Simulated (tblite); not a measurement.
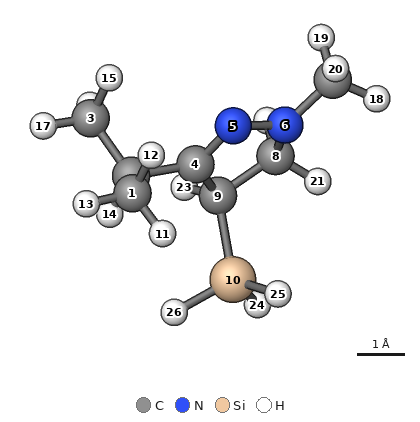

Figure 1. The structure as given in the input (ball-and-stick view, seen at a tilt; atoms are numbered from 1 in the order of the input).

Geometry relaxation, with input and output: C7H16N2Si (part 1 of 2)

The run: geometry relaxation of C7H16N2Si. Method and program: GFN2-xTB geometry optimisation, gas phase (tblite 0.8.0).

It belongs to a series of runs on one base structure; here: CH3 replaced by SiH3.

## Log
```
step      E/eV     max force
  0    -835.44754    1.722
  1    -835.57637    0.707
  2    -835.60150    0.572
  3    -835.61689    0.357
  4    -835.62508    0.272
  5    -835.63228    0.192
  6    -835.63571    0.193
  7    -835.64166    0.225
  8    -835.64853    0.241
  9    -835.65728    0.223
 10    -835.66445    0.177
 11    -835.66977    0.171
 12    -835.67453    0.180
 13    -835.67979    0.169
 14    -835.68482    0.150
 15    -835.68868    0.140
 16    -835.69135    0.103
 17    -835.69339    0.100
 18    -835.69505    0.098
 19    -835.69631    0.077
 20    -835.69719    0.052
 21    -835.69780    0.043
 22    -835.69823    0.039
 23    -835.69856    0.040
 24    -835.69890    0.040
 25    -835.69925    0.038
 26    -835.69958    0.035
 27    -835.69988    0.035
 28    -835.70016    0.038
 29    -835.70044    0.036
 30    -835.70074    0.038
 31    -835.70102    0.042
 32    -835.70126    0.034
 33    -835.70147    0.030
 34    -835.70165    0.029
 35    -835.70181    0.026
 36    -835.70198    0.026
 37    -835.70216    0.030
 38    -835.70235    0.034
 39    -835.70254    0.033
 40    -835.70273    0.026
 41    -835.70292    0.030
 42    -835.70309    0.028
 43    -835.70322    0.023
 44    -835.70331    0.017
 45    -835.70337    0.019
 46    -835.70342    0.013
 47    -835.70346    0.012
 48    -835.70350    0.009
```

## Trajectory as extended XYZ (Å, eV, eV/Å), 9 of the 49 frames kept, from step=0 to step=48
```
26
Properties=species:S:1:pos:R:3:forces:R:3 step=0 energy=-835.44754
C     2.6030    0.5892   -0.4489   -0.1880   0.4060  -0.4020
C     1.6841   -0.1262    0.5335   -0.1120  -0.0770   0.1190
C     1.8986    0.3898    1.9648   -0.5940   0.5130   0.3620
C     0.2344    0.0298    0.1416    1.0740   0.6040   0.2470
N    -0.3151    1.1795   -0.0549   -0.4950  -1.6470   0.0900
N    -1.6333    0.9409   -0.3125    0.3780   0.9980  -0.8980
C    -2.5759    2.0296   -0.3801    0.2130  -0.4920   0.4540
C    -2.0154   -0.4200   -0.0165   -0.5640   0.0710  -0.0700
C    -0.6853   -1.1709    0.0345   -0.3530   1.0230   1.1710
Si   -0.3558   -2.2729   -1.4156    0.3150  -0.9830  -1.3600
H     2.4193    0.2297   -1.4695    0.1050   0.0340   0.2840
H     2.4109    1.6696   -0.4442   -0.0150  -0.3150   0.0660
H     3.6434    0.4265   -0.1929    0.1090  -0.0620   0.0100
H     1.9465   -1.1973    0.5308   -0.1950   0.1520  -0.0710
H     1.6640    1.4728    2.0319    0.1490  -0.6350  -0.1610
H     1.2252   -0.1238    2.6766    0.3420   0.1570  -0.3800
H     2.9232    0.2425    2.2941    0.0200  -0.0500  -0.0710
H    -3.4041    1.7329   -1.0314    0.0870   0.1220   0.0980
H    -2.9520    2.2366    0.6353   -0.2000   0.2080  -0.1770
H    -2.0817    2.9178   -0.7753   -0.0200  -0.1880   0.0580
H    -2.7312   -0.7686   -0.7754    0.1510  -0.0370   0.1100
H    -2.5139   -0.4260    0.9607   -0.2570  -0.2010   0.1920
H    -0.6241   -1.7479    0.9685    0.0790   0.0070  -0.1550
H    -1.3561   -3.3793   -1.4525    0.2240   0.3680   0.0640
H    -0.4140   -1.5419   -2.7096   -0.0170  -0.1270   0.4200
H     0.9841   -2.8896   -1.2796   -0.2350   0.1510   0.0010
26
Properties=species:S:1:pos:R:3:forces:R:3 step=6 energy=-835.63571
C     2.6042    0.5992   -0.4509   -0.0270   0.0040  -0.0040
C     1.6915   -0.1196    0.5416   -0.0430  -0.0280  -0.0040
C     1.8953    0.3991    1.9684   -0.0050   0.0220   0.0280
C     0.2523    0.0270    0.1673   -0.0140   0.0340  -0.0150
N    -0.3179    1.1455   -0.0579   -0.0890  -0.0660  -0.0790
N    -1.6194    0.9375   -0.3960   -0.0260  -0.0090   0.0260
C    -2.5612    2.0164   -0.3613    0.0160   0.0050  -0.0320
C    -2.0339   -0.4092   -0.0137   -0.0110  -0.0470  -0.0560
C    -0.6941   -1.1540    0.0578   -0.0150   0.0740   0.1450
Si   -0.3455   -2.2875   -1.4396    0.0280   0.0060  -0.0310
H     2.4258    0.2273   -1.4579    0.0070   0.0050   0.0090
H     2.4023    1.6667   -0.4379   -0.0060  -0.0100   0.0120
H     3.6482    0.4266   -0.1968   -0.0120   0.0360   0.0120
H     1.9301   -1.1881    0.5260    0.0140  -0.0530  -0.0020
H     1.6656    1.4610    2.0160    0.0150  -0.0150  -0.0280
H     1.2356   -0.1239    2.6598    0.0230   0.0060  -0.0160
H     2.9221    0.2418    2.2887    0.0330   0.0190  -0.0030
H    -3.3924    1.7456   -1.0140   -0.0630   0.0290  -0.0020
H    -2.9684    2.2506    0.6351    0.1380  -0.1180   0.0190
H    -2.0814    2.9055   -0.7633    0.0590   0.0230   0.0490
H    -2.7256   -0.7840   -0.7708   -0.0180  -0.1070   0.0100
H    -2.5501   -0.4244    0.9670    0.0190   0.1370  -0.1350
H    -0.6208   -1.7546    0.9672   -0.0230  -0.0670   0.0390
H    -1.3492   -3.3582   -1.4481    0.0020   0.0500   0.0210
H    -0.4169   -1.5391   -2.6928   -0.0040   0.0440   0.0360
H     0.9826   -2.8848   -1.2804    0.0010   0.0260   0.0010
26
Properties=species:S:1:pos:R:3:forces:R:3 step=12 energy=-835.67453
C     2.5937    0.6005   -0.4445   -0.0200   0.0130  -0.0320
C     1.6859   -0.1262    0.5452   -0.1140  -0.0210  -0.0590
C     1.9058    0.3995    1.9634   -0.0420   0.0120   0.0130
C     0.2374    0.0213    0.1860   -0.0200  -0.0510  -0.0750
N    -0.3297    1.1228   -0.1171    0.0550  -0.0200  -0.0490
N    -1.6273    0.9061   -0.4801    0.0880  -0.0170  -0.1130
C    -2.5463    2.0046   -0.3682    0.0590  -0.0570   0.0370
C    -2.0482   -0.4218   -0.0392    0.0590  -0.0880   0.0380
C    -0.7045   -1.1606    0.1004   -0.0600  -0.0170  -0.0500
Si   -0.3318   -2.2612   -1.4244   -0.0300   0.0480   0.0710
H     2.4309    0.2278   -1.4524   -0.0300   0.0100  -0.0330
H     2.3829    1.6653   -0.4266   -0.0510   0.0160  -0.0280
H     3.6396    0.4487   -0.1878    0.0090  -0.0250   0.0480
H     1.9192   -1.1975    0.5230    0.0220   0.0080   0.0170
H     1.6723    1.4598    1.9907   -0.0120   0.0350   0.0520
H     1.2511   -0.1229    2.6560    0.0000   0.0170   0.0890
H     2.9354    0.2556    2.2792    0.0380  -0.0160  -0.0120
H    -3.4122    1.7878   -0.9962    0.0240   0.0640   0.0020
H    -2.8946    2.1839    0.6592    0.0230  -0.0680   0.0470
H    -2.0458    2.9027   -0.7238   -0.0130  -0.0250  -0.0280
H    -2.7272   -0.8700   -0.7722    0.0700   0.0800   0.0170
H    -2.5888   -0.3422    0.9189    0.0130  -0.0810   0.0740
H    -0.6427   -1.7872    0.9982   -0.0800   0.1570  -0.0350
H    -1.3475   -3.3135   -1.4309   -0.0430  -0.0620  -0.0090
H    -0.4206   -1.4957   -2.6631    0.0200   0.0700   0.0120
H     0.9920   -2.8650   -1.2805    0.0360   0.0180   0.0060
26
Properties=species:S:1:pos:R:3:forces:R:3 step=18 energy=-835.69505
C     2.5782    0.6021   -0.4451   -0.0030  -0.0030   0.0130
C     1.6714   -0.1318    0.5440    0.0500   0.0330   0.0220
C     1.9006    0.4027    1.9640    0.0020  -0.0120  -0.0210
C     0.2305    0.0082    0.1699    0.0180   0.0030   0.0190
N    -0.3231    1.1021   -0.1763    0.0690   0.0120  -0.0440
N    -1.6229    0.8821   -0.5426    0.0110   0.0270   0.0120
C    -2.5237    1.9875   -0.3665   -0.0190   0.0270  -0.0030
C    -2.0479   -0.4285   -0.0492   -0.0230   0.0310  -0.0420
C    -0.7167   -1.1648    0.1107    0.0210  -0.0490  -0.0340
Si   -0.3343   -2.2532   -1.4134   -0.0090  -0.0370  -0.0030
H     2.4251    0.2323   -1.4568   -0.0120  -0.0200   0.0270
H     2.3552    1.6655   -0.4322   -0.0190  -0.0170   0.0020
H     3.6219    0.4542   -0.1718   -0.0230   0.0200  -0.0230
H     1.9202   -1.2011    0.5277   -0.0250   0.0480   0.0190
H     1.6709    1.4652    1.9970   -0.0090  -0.0210   0.0030
H     1.2630   -0.1129    2.6800   -0.0010   0.0020  -0.0180
H     2.9385    0.2578    2.2608   -0.0410   0.0080  -0.0220
H    -3.4102    1.8240   -0.9799   -0.0110  -0.0410   0.0070
H    -2.8376    2.1172    0.6799    0.0160   0.0090   0.0000
H    -2.0261    2.8927   -0.7060    0.0440   0.0000   0.0390
H    -2.7192   -0.8898   -0.7733   -0.0880  -0.0090  -0.0420
H    -2.5884   -0.3270    0.9077    0.0170   0.0010   0.0280
H    -0.6782   -1.7625    1.0222    0.0310  -0.0140   0.0460
H    -1.3538   -3.3072   -1.4278    0.0260  -0.0120  -0.0350
H    -0.4143   -1.4503   -2.6327    0.0020   0.0000   0.0460
H     1.0000   -2.8421   -1.2773   -0.0230   0.0120   0.0060
26
Properties=species:S:1:pos:R:3:forces:R:3 step=24 energy=-835.69890
C     2.5738    0.6035   -0.4448   -0.0080  -0.0060   0.0010
C     1.6698   -0.1292    0.5452    0.0250  -0.0130   0.0130
C     1.8966    0.4045    1.9636   -0.0020   0.0040   0.0010
C     0.2311    0.0040    0.1643    0.0050   0.0100  -0.0080
N    -0.3150    1.0965   -0.1960   -0.0300   0.0000   0.0100
N    -1.6181    0.8807   -0.5543   -0.0320  -0.0110   0.0060
C    -2.5167    1.9866   -0.3648    0.0050   0.0060   0.0090
C    -2.0490   -0.4285   -0.0571   -0.0020   0.0260   0.0110
C    -0.7190   -1.1689    0.1110    0.0120   0.0000  -0.0070
Si   -0.3367   -2.2588   -1.4091    0.0070  -0.0200  -0.0150
H     2.4182    0.2252   -1.4523   -0.0010  -0.0010  -0.0020
H     2.3426    1.6649   -0.4344   -0.0060  -0.0050  -0.0160
H     3.6187    0.4622   -0.1744   -0.0140   0.0190  -0.0110
H     1.9180   -1.1962    0.5348    0.0150  -0.0300  -0.0010
H     1.6657    1.4658    1.9997   -0.0140   0.0060   0.0010
H     1.2620   -0.1133    2.6802   -0.0050  -0.0050  -0.0100
H     2.9354    0.2601    2.2546   -0.0170   0.0110   0.0080
H    -3.4078    1.8221   -0.9732    0.0310   0.0210   0.0140
H    -2.8239    2.1086    0.6851    0.0140  -0.0050  -0.0080
H    -2.0130    2.8927   -0.6932   -0.0090  -0.0040  -0.0030
H    -2.7329   -0.8854   -0.7767    0.0230   0.0100   0.0160
H    -2.5804   -0.3238    0.9055   -0.0090   0.0250  -0.0090
H    -0.6776   -1.7562    1.0302   -0.0040  -0.0140   0.0050
H    -1.3503   -3.3167   -1.4404    0.0170  -0.0120  -0.0200
H    -0.4127   -1.4396   -2.6160   -0.0040   0.0010   0.0040
H     1.0002   -2.8380   -1.2740    0.0040  -0.0130   0.0100
26
Properties=species:S:1:pos:R:3:forces:R:3 step=30 energy=-835.70074
C     2.5680    0.6026   -0.4476    0.0050   0.0100  -0.0170
C     1.6714   -0.1327    0.5459   -0.0170   0.0050  -0.0110
C     1.8902    0.4065    1.9629   -0.0060   0.0000   0.0090
C     0.2328    0.0002    0.1601   -0.0060  -0.0210   0.0080
N    -0.3125    1.0933   -0.2003    0.0080  -0.0200   0.0110
N    -1.6164    0.8801   -0.5582    0.0200   0.0040   0.0020
C    -2.5091    1.9888   -0.3597    0.0130  -0.0010  -0.0040
C    -2.0486   -0.4255   -0.0557    0.0030  -0.0070  -0.0050
C    -0.7196   -1.1722    0.1096   -0.0260   0.0150   0.0240
Si   -0.3344   -2.2670   -1.4091   -0.0020   0.0260   0.0170
H     2.4128    0.2181   -1.4524    0.0060  -0.0110  -0.0180
H     2.3279    1.6617   -0.4443   -0.0260   0.0080  -0.0060
H     3.6150    0.4772   -0.1812    0.0150  -0.0100   0.0080
H     1.9229   -1.2003    0.5396    0.0030   0.0160  -0.0070
H     1.6532    1.4668    1.9998   -0.0210  -0.0050  -0.0170
H     1.2563   -0.1163    2.6759   -0.0130  -0.0010   0.0090
H     2.9276    0.2692    2.2587    0.0120   0.0040   0.0110
H    -3.4009    1.8320   -0.9668   -0.0160   0.0080   0.0050
H    -2.8103    2.1042    0.6918    0.0000   0.0120   0.0040
H    -2.0048    2.8942   -0.6872    0.0130   0.0130   0.0060
H    -2.7336   -0.8822   -0.7733    0.0010  -0.0050   0.0110
H    -2.5813   -0.3091    0.9057    0.0240  -0.0230  -0.0140
H    -0.6783   -1.7569    1.0312   -0.0060  -0.0040  -0.0110
H    -1.3388   -3.3322   -1.4607    0.0040  -0.0030   0.0020
H    -0.4133   -1.4337   -2.6053    0.0100  -0.0070  -0.0200
H     1.0029   -2.8445   -1.2664   -0.0010  -0.0030   0.0020
```

Time and hardware: the GFN2-xTB geometry optimisation behind this (26 atoms in its input) needed 0.53 s on one thread of Intel Xeon Platinum 8488C, with a peak memory of 0.18 GiB. The host was shared with other jobs.
